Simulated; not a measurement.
# Pt2SeS (built on the sites of a database entry of PtS): phonon inputs changed

Which inputs matter for the phonons of Pt2SeS (built on the sites of a database entry of PtS), and which break the run?

Program: an electronic-structure code. Level of theory: DFT LDA, scalar-relativistic, plane waves, PAW. Results are calculated unless marked as measured.

The structure was built from a prototype and need not be the compound's stable phase.

## (1) Set-up

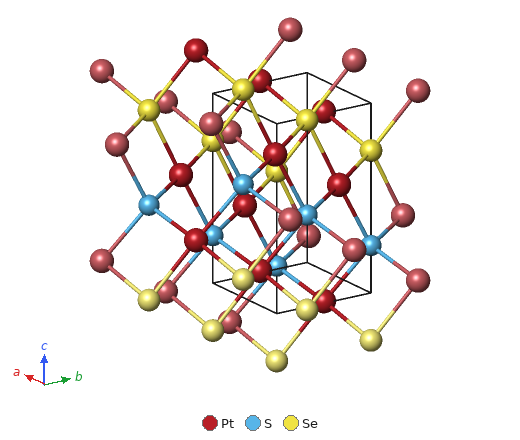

The starting structure, seen from a free direction (platinum red, sulfur blue, selenium yellow). 2×1×1 cells are drawn. Some periodic images of atoms are drawn too.

## (2) Modes at Γ

The cell comes from relaxations at this level that are not shown. The zone centre comes first: it holds the modes that light can see, as far as symmetry allows. The response to a homogeneous field gives the Born charges and the dielectric tensor.

The input, input.yaml:

```yaml
crystal:
  lattice:
    - [3.527125041, 0.0, 0.0]
    - [0.0, 3.527125041, 0.0]
    - [0.0, 0.0, 6.2144618652]
  atoms:
    - { symbol: Pt, position: [0.0, 0.5, 0.0109327239] }
    - { symbol: Pt, position: [0.5, 0.0, 0.4890672761] }
    - { symbol: S, position: [0.0, 0.0, 0.25] }
    - { symbol: Se, position: [0.0, 0.0, 0.75] }
kpoints:
  mp_grid: { grid: [8, 8, 6] }
hamiltonian:
  xc: lda
scf:
  occupations: { method: fixed }
output:
  eigenvalues: true
phonons:
  method: dfpt
  dielectric: true
  rigid_motions: translations
```

Launch:

```bash
> dft run input.yaml --threads 8 --pin off --max-ram 14336MiB --backend cpu --events-out ev --progress --plain --runs-dir out
```

Numbers of over 12 decimals in the logs are rounded to 6 here.

Output:

```text
Engine: dft, x86_64-unknown-linux-gnu
Pseudopotentials: kind: paw
Pseudopotential: Pt, paw, valence charge 18, recommended cutoff 420 eV (normal), Pt.paw
Pseudopotential: S, paw, valence charge 6, recommended cutoff 420 eV (normal), S.paw
Pseudopotential: Se, paw, valence charge 16, recommended cutoff 420 eV (normal), Se.paw
Functional definition: SPW92
  exchange = slater_x
  correlation = pw_c
Crystal: 4 atoms, lattice volume = 77.312 Å³
Basis set: ecut = 420 eV, 1513 PW (Γ), exchange–correlation on 48×48×96 points (8 copies of the dense FFT grid, shifted against one another)
Bands: 35, of which v1, the nominal top of the filled ones, is band 29 counted from 1 (28 counted from 0)
Symmetry: 8 space group operations
k-points: 196 of 384 (irreducible under 1 space group operation, time reversal used)
Non-local potential: Pt, projectors of the file, l = 0: 3, l = 1: 2, l = 2: 2, l = 3: 1
Non-local potential: S, projectors of the file, l = 0: 2, l = 1: 2, l = 2: 2
Non-local potential: Se, projectors of the file, l = 0: 2, l = 1: 2, l = 2: 3, l = 3: 1
PAW form: soft (Blöchl's): semilocal exchange-correlation on the pseudo side does not see the compensation charge
PAW frozen core: Pt, regenerated for the run's functional, and the local potential with it (the file was generated under x = pbe(κ = 0.804, μ = 0.219515), c = pbe(β = 0.066725))
PAW frozen core: S, regenerated for the run's functional, and the local potential with it (the file was generated under x = pbe(κ = 0.804, μ = 0.219515), c = pbe(β = 0.066725))
PAW frozen core: Se, regenerated for the run's functional, and the local potential with it (the file was generated under x = pbe(κ = 0.804, μ = 0.219515), c = pbe(β = 0.066725))
PAW one-centre angular grid: Pt, 590 points (default); XC on 64 Gauss nodes
PAW one-centre angular grid: S, 110 points (default); XC on 64 Gauss nodes
PAW one-centre angular grid: Se, 590 points (default); XC on 64 Gauss nodes
Initial density: superposition of atomic densities (neutral atoms: chi_scale 0, normalization atom), corrected by the library's trained network
Initial wavefunctions: pseudopotential atomic-orbital guess
Functional: x = slater, c = lda
SCF iter   1: F=—  HF=-30744.150960 eV  |F-HF|=—  |Δ(HF+E_count)|=         —  Δρ=7.42e-3  dr2=4.71e-2  ethr=1.77e-3  ⟨swp⟩=5.0  Hψ=23783  notcnv=0  defer=762
preconditioner: auto → Resta (q_TF=auto, 2.601 Å⁻¹)  ε∞=7.6  [insulator: Δε(μ)=0.274 eV  Ē_g=9.333 eV  n_scr=20 (ndim 8)  ℏωp=23.9 eV  f_vac=0.031  ε∞_Penn≈7.6]
SCF iter   2: F=—  HF=-30744.142403 eV  |F-HF|=—  |Δ(HF+E_count)|=   8.56e-3  Δρ=3.49e-3  dr2=7.33e-3  ethr=8.13e-5  ⟨swp⟩=2.1  Hψ=9075  notcnv=0  defer=782
SCF iter   3: F=—  HF=-30744.140802 eV  |F-HF|=—  |Δ(HF+E_count)|=   1.60e-3  Δρ=1.08e-3  dr2=9.19e-4  ethr=1.26e-5  ⟨swp⟩=2.8  Hψ=10643  notcnv=0  defer=783
SCF iter   4: F=—  HF=-30744.140622 eV  |F-HF|=—  |Δ(HF+E_count)|=   1.80e-4  Δρ=3.16e-4  dr2=1.38e-4  ethr=1.59e-6  ⟨swp⟩=2.4  Hψ=10522  notcnv=0  defer=714
SCF iter   5: F=—  HF=-30744.140598 eV  |F-HF|=—  |Δ(HF+E_count)|=   2.45e-5  Δρ=1.21e-4  dr2=1.29e-5  ethr=2.38e-7  ⟨swp⟩=2.0  Hψ=10674  notcnv=0  defer=302
SCF iter   6: F=—  HF=-30744.140594 eV  |F-HF|=—  |Δ(HF+E_count)|=   3.12e-6  Δρ=3.83e-5  dr2=1.43e-6  ethr=2.22e-8  ⟨swp⟩=2.0  Hψ=10674  notcnv=0  defer=302
SCF iter   7: F=—  HF=-30744.140586 eV  |F-HF|=—  |Δ(HF+E_count)|=   8.42e-6  Δρ=1.27e-5  dr2=9.11e-8  ethr=2.46e-9  ⟨swp⟩=2.0  Hψ=10670  notcnv=0  defer=302
SCF iter   8: F=—  HF=-30744.140586 eV  |F-HF|=—  |Δ(HF+E_count)|=   6.24e-9  Δρ=2.37e-6  dr2=5.35e-9  ethr=1.57e-10  ⟨swp⟩=2.3  Hψ=10664  notcnv=0  defer=302
SCF iter   9: F=—  HF=-30744.140586 eV  |F-HF|=—  |Δ(HF+E_count)|=  5.53e-10  Δρ=5.89e-7  dr2=4.46e-10  ethr=9.22e-12  ⟨swp⟩=2.0  Hψ=8039  notcnv=0  defer=302
SCF iter  10: F=-30744.140586 eV  HF=-30744.140586 eV  |F-HF|=7.28e-12  |Δ(HF+E_count)|=  3.64e-12  Δρ=1.59e-7  dr2=2.77e-11  ethr=1.00e-12  ⟨swp⟩=11.2  Hψ=38040  notcnv=0
SCF 1 converged in 10 iterations: F = -30744.140586 eV  dr2 = 2.77e-11
  greatest PAW one-centre occupation: 1.000 electrons in one spin orbital (limit 2), on the Se atom at site 3 (counted from 0), in its partial waves of l = 2
NSCF: frozen V_eff on 53 k-points
DFPT response loops at Γ: preconditioner auto → Resta (q_TF=auto, 2.601 Å⁻¹)  ε∞=14.8 (no band partly filled); β = 1.00, the filter's whole step (`scf.mixing.beta` (0.50) is not read by the response loops at its default; to damp them type it under 1.00, their step now; it binds the ground state too); Broyden in place of MSR1
── the response to a field inside a basis, on 16×16×10 k-points: an SCF that follows is theirs, and a resumed run solves both again ──
Bands: 30, of which v1, the nominal top of the filled ones, is band 29 counted from 1 (28 counted from 0)
k-points: 180 of 2560 (time reversal used)
Initial density: handed on by an earlier stage of this run
Initial wavefunctions: pseudopotential atomic-orbital guess (no wavefunctions were taken with the density)
Eigensolver: Dense (180 Hₖ)
SCF iter   1: F=—  HF=-30744.117243 eV  |F-HF|=—  |Δ(HF+E_count)|=         —  Δρ=2.63e-4  dr2=1.36e-5  ethr=1.00e-1
preconditioner: auto → Resta (q_TF=auto, 2.601 Å⁻¹)  ε∞=15.3  [insulator: Δε(μ)=0.343 eV  Ē_g=6.309 eV  n_scr=20 (ndim 8)  ℏωp=23.9 eV  f_vac=0.023  ε∞_Penn≈15.3]
SCF iter   2: F=—  HF=-30744.117242 eV  |F-HF|=—  |Δ(HF+E_count)|=   1.17e-6  Δρ=1.38e-4  dr2=3.78e-6  ethr=2.34e-8
SCF iter   3: F=—  HF=-30744.117242 eV  |F-HF|=—  |Δ(HF+E_count)|=   3.15e-7  Δρ=3.16e-5  dr2=3.53e-7  ethr=6.52e-9
SCF iter   4: F=-30744.117242 eV  HF=-30744.117242 eV  |F-HF|=2.04e-8  |Δ(HF+E_count)|=   1.63e-8  Δρ=7.03e-6  dr2=5.16e-8  ethr=6.09e-10
SCF 1 converged in 4 iterations: F = -30744.117242 eV  dr2 = 5.16e-8
DFPT response loops at Γ: preconditioner auto → Resta (q_TF=auto, 2.601 Å⁻¹)  ε∞=13.2 (no band partly filled); β = 1.00, the filter's whole step (`scf.mixing.beta` (0.50) is not read by the response loops at its default; to damp them type it under 1.00, their step now; it binds the ground state too); Broyden in place of MSR1
WARN: field response: inside a basis, on 16×16×10 points, no mesh in reach settles it: take ε∞, Z* and everything formed from them with what they may err, as stated (eps_inf_uncertainty, zstar_uncertainty_e), and compare with field_mesh: kpoints on a denser kpoints.mp_grid
WARN: field response: ε∞ stands inside a basis, on 16×16×10 points; the force constants stand on the 8×8×6 k-mesh, whose period is 9.38 times the interband length at k = (-0.5000, -0.5000, 0.0000), direct gap 0.272 eV, under 14: take them and everything formed from them as unconverged, and compare with a denser kpoints.mp_grid
SCF converged after 10 iterations
Free energy (F): -30744.140586 eV
Harris-Foulkes:  -30744.140586 eV  (|F-HF|=7.28e-12)
Internal energy: -30744.140586 eV  (E = F + TS)
E sigma→0 (E₀):  -30744.140586 eV
Fermi energy:    12.556466 eV
--- Per-component energies (eV) ---
  E_band       = -925.776466
  E_kinetic    = 1510.050230
  E_local      = -7119.364269  (includes V_loc(G=0)·N_el)
  E_nonlocal   = -144.247840
  E_hartree    = 3004.071474
  E_xc         = -722.144094
  E_vxc        = -793.797641  (∫ρ·V_xc dr)
  E_paw        = -20753.743083  (= ΣΔE_a)
  E_vpaw       = -386.559490  (= ΣTr[D̂ρ^β])
  E_aug_tail   = -0.000275  (compensation charges beyond the density's cutoff)
  E_ewald      = -6522.061027
  E_core_change = 3.298299  (= ΣΔE_core)
  E_smearing   = -0.000000  (= −TS)
  E_closure    = 0.000000  (closes the sum)
  Σ components = -30744.140586   (vs F -30744.140586, Δ=0.00e0)
--- Band table (eV; the first three rows and the last of 196) ---
  k-point 0: bands = [... 25 lower, 10.5099, 10.5166, 10.7778, 11.6238, 16.0258, 16.2791, 16.2791, 17.7187, ... 2 higher]
  k-point 1: bands = [... 25 lower, 10.7620, 11.1259, 11.1259, 11.3381, 15.7924, 15.7924, 16.4893, 17.8699, ... 2 higher]
  k-point 2: bands = [... 25 lower, 10.7225, 10.8819, 11.9566, 11.9566, 14.8544, 14.8544, 17.4262, 18.2024, ... 2 higher]
  k-point 195: bands = [... 25 lower, 11.6100, 11.6100, 12.3648, 12.3648, 13.7912, 14.7959, 15.6165, 15.9005, ... 2 higher]
--- Phonons (Γ-DFPT): 7 representative perturbations + reference, on 196 of 384 k-points (Σ response iterations 22) ---
  k mesh reduced under 1 symmetry operation, with k and −k counted as one. Each operation leaves every solved perturbation unchanged. A smaller set is not considered because the run solves the response to a homogeneous field
  ASR residual: 8.196e-5 → 0.000e0 eV/Å²; symmetrization residual: 8.877e-6 eV/Å²
  ASR residual per site (eV/Å²): 8.20e-5 8.20e-5 3.28e-5 1.26e-5
  Γ frequencies (cm⁻¹): 0.00 0.00 0.00 99.72 99.72 166.64 233.47 233.47 292.33 370.45 370.45 442.69
  ε∞ (high-frequency dielectric tensor):
       13.780449     0.000000     0.000000
        0.000000    13.780449     0.000000
        0.000000     0.000000    21.670596
  ε⁰ (static dielectric tensor: ions relaxed, cell fixed):
       15.992220     0.000000    -0.000000
        0.000000    15.992220    -0.000000
       -0.000000    -0.000000    21.982903
  ε⁰ − ε∞ (ionic part):
        2.211771     0.000000    -0.000000
        0.000000     2.211771    -0.000000
       -0.000000    -0.000000     0.312307
  softest optical mode at Γ: 99.72 cm⁻¹; the repairs (sum rule, projections) moved no ω² at Γ by more than (1.09 cm⁻¹)²
  Born effective charges Z* (e; rows j = field, columns β = displacement):
    site 0:
        -2.28276    0.00000    0.00000
         0.00000    0.35455    0.00000
        -0.00000    0.00000   -1.04773
    site 1:
         0.35455    0.00000   -0.00000
         0.00000   -2.28276    0.00000
        -0.00000    0.00000   -1.04773
    site 2:
         0.77180    0.00000    0.00000
         0.00000    0.77180    0.00000
         0.00000    0.00000    1.25464
    site 3:
         1.15641    0.00000    0.00000
         0.00000    1.15641    0.00000
        -0.00000    0.00000    0.84081
  Z* charge neutrality: 3.736e-3 e pre-enforcement
  solved inside a basis spanned on kpoints, on 16×16×10 k-points, which do not settle them: ε∞ is read to err by 3.1e-1, Z* by 3.6e-2 e (field_mesh: kpoints solves on kpoints); Z* is corrected for what the basis lacks
  optical modes at Γ without the LO–TO term, one row a degenerate level:
      ω (cm⁻¹)  modes    IR ((D/Å)²/amu)
         99.72      2             1.4704
        166.64      1             0.0000
        233.47      2             0.1843
        292.33      1             0.4791
        370.45      2             1.2462
        442.69      1             1.1199
  optical modes at Γ + LO–TO along q̂ = [1.0000, 0.0000, 0.0000]:
      ω (cm⁻¹)  modes    IR ((D/Å)²/amu)
         99.72      1             0.7352
        106.75      1             0.7146
        166.64      1             0.0000
        233.47      1             0.0921
        233.87      1             0.0955
        292.33      1             0.4791
        370.45      1             0.6231
        372.16      1             0.6404
        442.69      1             1.1199
  optical modes at Γ + LO–TO along q̂ = [0.0000, 1.0000, 0.0000]:
      ω (cm⁻¹)  modes    IR ((D/Å)²/amu)
         99.72      1             0.7352
        106.75      1             0.7146
        166.64      1             0.0000
        233.47      1             0.0921
        233.87      1             0.0955
        292.33      1             0.4791
        370.45      1             0.6231
        372.16      1             0.6404
        442.69      1             1.1199
  optical modes at Γ + LO–TO along q̂ = [0.0000, 0.0000, 1.0000]:
      ω (cm⁻¹)  modes    IR ((D/Å)²/amu)
         99.72      2             1.4704
        166.64      1             0.0000
        233.47      2             0.1843
        293.35      1             0.4668
        370.45      2             1.2462
        444.30      1             1.1321
```

Wall time 65 s (8 threads of Intel Xeon Platinum 8488C (Sapphire Rapids), shared host); peak memory 2.3 GiB.

The column dr2 measures how far the density is from self-consistency, as an energy; F and HF (Harris–Foulkes) agree once it is small.

Numbers from this step:

| Property | Result |
| --- | --- |
| gap on the k-mesh | 0.2723 eV |
| volume per atom | 19.33 Å³ |
| sum-rule residual before enforcement | 8.20e-5 eV/Å² |
| miss of the charge sum rule | 0.003736 e |
| estimated error of the dielectric tensor | 0.3109 |
| estimated error of the Born charges | 0.03587 e |
| point group | -42m |
| highest optical mode at the zone centre (no LO-TO term) | 442.7 cm⁻¹ |
| lowest optical zone-centre mode | 99.72 cm⁻¹ |
| mean high-frequency dielectric constant | 16.41 |
| largest Born charge (third of the trace) | 1.051 e |
| mean static dielectric constant | 17.99 |
| top of the zone-centre spectrum with the field | 444.3 cm⁻¹ |

Without the LO-TO term. Patterns of degenerate modes are one choice out of their space. The modes at Γ (shares of kinetic energy by element, %):

| mode | frequency (cm⁻¹) | symmetry | Pt % | S % | Se % |
| --- | --- | --- | --- | --- | --- |
| 1 | 0.0 | acoustic | 78 | 6 | 16 |
| 2 | 0.0 | acoustic | 78 | 6 | 16 |
| 3 | 0.0 | acoustic | 78 | 6 | 16 |
| 4 | 99.7 | E | 95 | 1 | 4 |
| 5 | 99.7 | E | 95 | 1 | 4 |
| 6 | 166.6 | A1 | 100 | 0 | 0 |
| 7 | 233.5 | E | 11 | 14 | 74 |
| 8 | 233.5 | E | 11 | 14 | 74 |
| 9 | 292.3 | B2 | 18 | 0 | 82 |
| 10 | 370.4 | E | 16 | 79 | 6 |
| 11 | 370.4 | E | 16 | 79 | 6 |
| 12 | 442.7 | B2 | 4 | 93 | 3 |

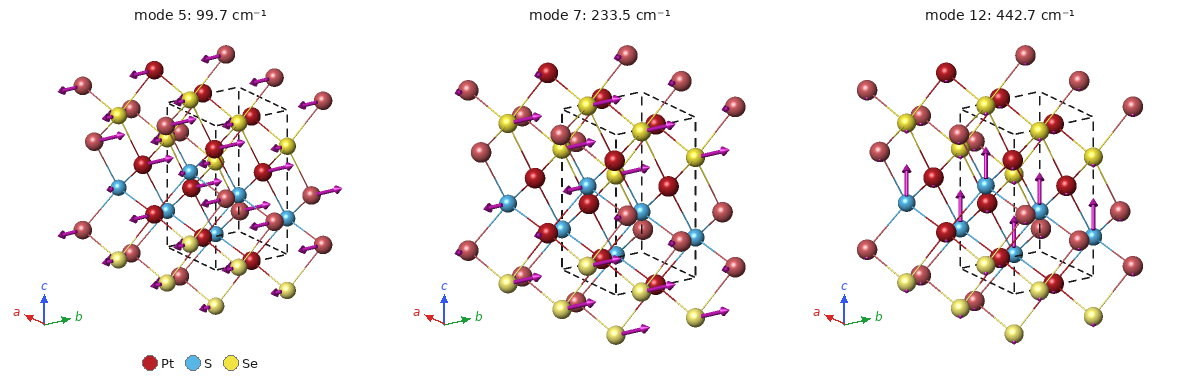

Displacement patterns of modes 5, 7 and 12 at Γ; arrows are exaggerated. 2×1×1 cells are drawn. Some periodic images of atoms are drawn too.

Before it was imposed, the acoustic sum rule was missed by 8.2e-5 eV/Å² and the charge sum rule by 0.0037 e. Small misses are needed for a sound result but don't prove that mesh and cutoff are converged. The lowest optical mode is real, 99.7 cm⁻¹.

The log warns of the k mesh: “the force constants stand on the 8×8×6 k-mesh, whose period is 9.38 times the interband length at k = (-0.5000, -0.5000, 0.0000), direct gap 0.272 eV, under 14: take them and everything formed from them as unconverged”.

[end of part 1 of 3]

[Logs are printed without paths, hosts, clocks, repeated set-up lines and the standing remarks that a program may print on its own settings, such as how far it seeks lower states.]

[Hosts, paths, dates, database ids (printed as entryN), source tags and the programs' standing remarks are cut or masked in the printed files.]
